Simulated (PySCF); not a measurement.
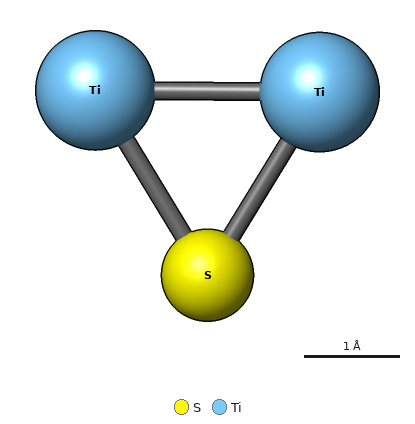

Fig. 1: The input geometry (ball-and-stick view, seen on its broad side). Sticks mark near contacts. Bond lengths as drawn: S–Ti 2.28 Å and Ti–Ti 2.37 Å.

Ti$_{2}$S: single-point calculation

Ti$_{2}$S, multiplicity 63, set up with UHF/lanl2dz (PySCF 2.14.0).

**The input**
```python
from pyscf import gto, scf

mol = gto.M(
    atom='S 0 0 -1.4617; Ti 1.183 0 0.4873; Ti -1.183 0 0.4873',
    basis='lanl2dz',
    ecp={'S': 'lanl2dz', 'Ti': 'lanl2dz'},
    charge=0,
    spin=62,
    symmetry=True,
    verbose=4,
)
mf = scf.UHF(mol)
mf.level_shift = 0.3
mf = mf.newton()
mf.kernel()
mf.dip_moment()
print('orbital energies (hartree):', [e[max(0, n-3):n+3].round(4) for e, n in zip(mf.mo_energy, mol.nelec)])
```

Hardware: 1 CPU thread, shared host.

Command:
```bash
python input.py
```

**The program's output**
```
AssertionError
```

**What the run reported**

```tsv
quantity	value
outcome	refused by the program
```

**What went wrong**

Some settings of this run were drawn to be unusual or wrong. The program refused the input.

Run time: the PySCF run behind this (3 atoms in its input) lasted 0.96 s of wall time on one thread (processor not recorded).
